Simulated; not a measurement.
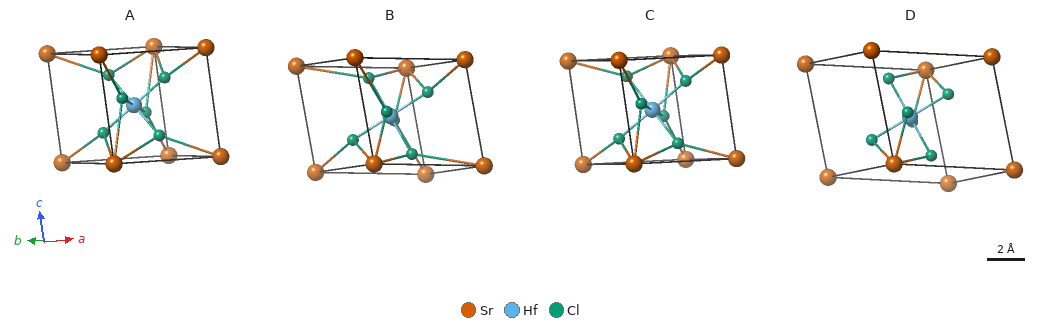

4 geometries from one relaxation of crystalline SrHfCl$_{6}$ (built on the KCrF6-148 type type), in shuffled order. The picture is a ball-and-stick view of the cell of the calculation, seen from a free direction.

Computed with DFT, PBEsol, plane waves, PAW. Settings: plane-wave cutoff 420 eV; k-point mesh 4 × 4 × 4; occupations fermi dirac; smearing width 0.03 eV; no spin polarisation; cell and atoms relaxed; force threshold 0.01 eV/Å; at most 120 steps.

### Order the frames from highest to lowest energy.

A, C, B, D. They are steps 0, 4, 8, 18, at +301 meV per atom, +50.3 meV per atom, +13.6 meV per atom relative to the last. The largest moves relative to the cell, 0.79 Å, are those of Cl atoms. Hf and Sr stay in place. Cell: a = b = c 6.208 → 6.806 Å (+9.6 %), α 98.0° → 108.0°, β 98.0° → 108.0°, γ 98.0° → 108.0°. Volume +10.1 %. Near-neighbour distances that change, for instance: Cl–Sr 3.578 → 4.647 Å, Cl–Sr 3.738 → 2.918 Å, Cl–Hf 2.278 → 2.448 Å. Bond angles that change, for instance: Cl–Hf–Cl 90.1° → 92.5°, Cl–Hf–Cl 89.9° → 87.5°. The space group stays R-3 (No. 148). Over 15 accepted moves (18 points after the start) the energy falls by 301 meV per atom. The largest force component goes from 2.6 to 0.0013 eV/Å. Pressure: 6.30 GPa at the start and 0.00 GPa at the end. The line search rejected the trial step at point 10 of the run, counted from 0. The SCF was repeated twice at an unchanged geometry on a basis and grid sized afresh for the cell, which shifted the energy by 1.8 meV per atom at most.

Time and hardware: the PBEsol relaxation behind this (8 atoms in its input) needed 56 s of wall time on 4 threads of Arm Neoverse V2, with a peak memory of 0.71 GiB. Command: `dft run input.yaml --threads 4 --pin off --max-ram 4608MiB --backend cpu --events-out ev --progress --plain --runs-dir out`. The host was shared, and the program was a development build.
